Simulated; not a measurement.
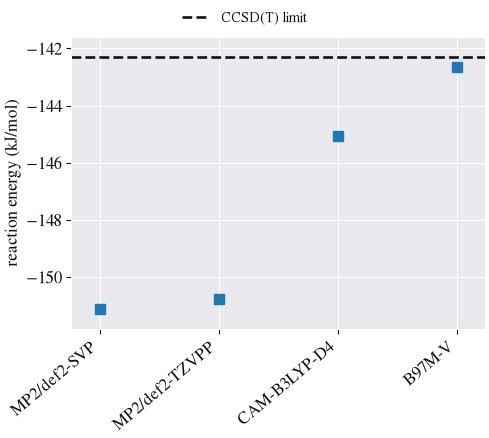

Electronic reaction energy of C₂H₅ClSi (CC[Si]Cl) [singlet] + C₂H₇N (CNC) → C₂H₆ClNSi (CN(C)[Si]Cl) [singlet] + C₂H₆ (CC) (SMILES in brackets) at several levels (functionals in def2-TZVPP unless a basis is named), isolated molecules at PBE0-D4 triple-zeta geometries, minima by their frequencies, no zero-point or thermal terms. The line is frozen-core CCSD(T) at the basis limit (MP2 extrapolated from triple and quadruple zeta, plus CCSD(T) less MP2 in a smaller set). The distance of MP2/def2-SVP and MP2/def2-TZVPP to the limit includes basis error.

> Which level comes closest to the line (CCSD(T) limit), and which misses most?

Closest B97M-V (−142.7 kJ/mol), against −142.3 kJ/mol; farthest MP2/def2-SVP (−151.1 kJ/mol).

> Give the values.

```
         level  kJ/mol  less CCSD(T) limit
  MP2/def2-SVP  −151.1                −8.8
MP2/def2-TZVPP  −150.8                −8.5
  CAM-B3LYP-D4  −145.1                −2.8
        B97M-V  −142.7                −0.4
 CCSD(T) limit  −142.3                 0.0
```

Note: one conformer of each flexible molecule.
